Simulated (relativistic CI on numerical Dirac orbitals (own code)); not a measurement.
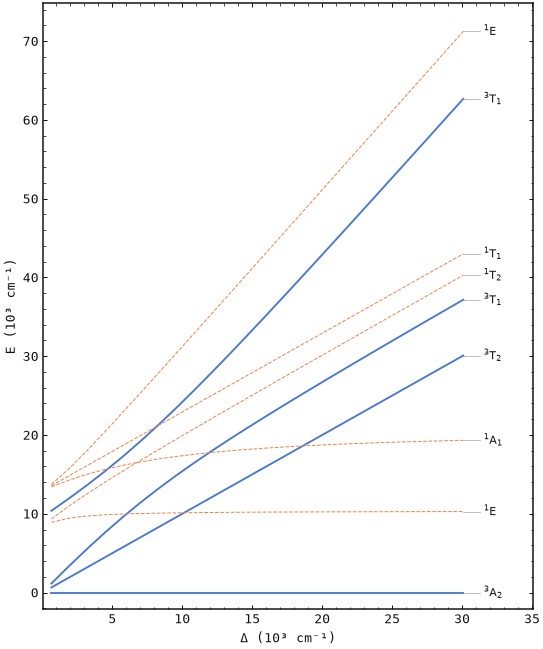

Term energies above the ground term against the cubic field splitting, with B = 640 cm⁻¹, C = 2,620 cm⁻¹. Parametric ligand-field model of a d shell (Racah B and C, crystal field, no spin-orbit coupling), computed by exact diagonalisation. Parity subscripts are left off.

Which d count and geometry does this diagram belong to?

d⁸ in an octahedral field (d² in a tetrahedral field gives the same diagram). The ground term is ³A₂ over the whole range. At Δ = 27,520 cm⁻¹ the lowest spin-allowed transitions from ³A₂ go to ³T₂ at 27,500 cm⁻¹ (363 nm), ³T₁ at 34,500 cm⁻¹ (290 nm) and ³T₁ at 57,600 cm⁻¹ (174 nm).
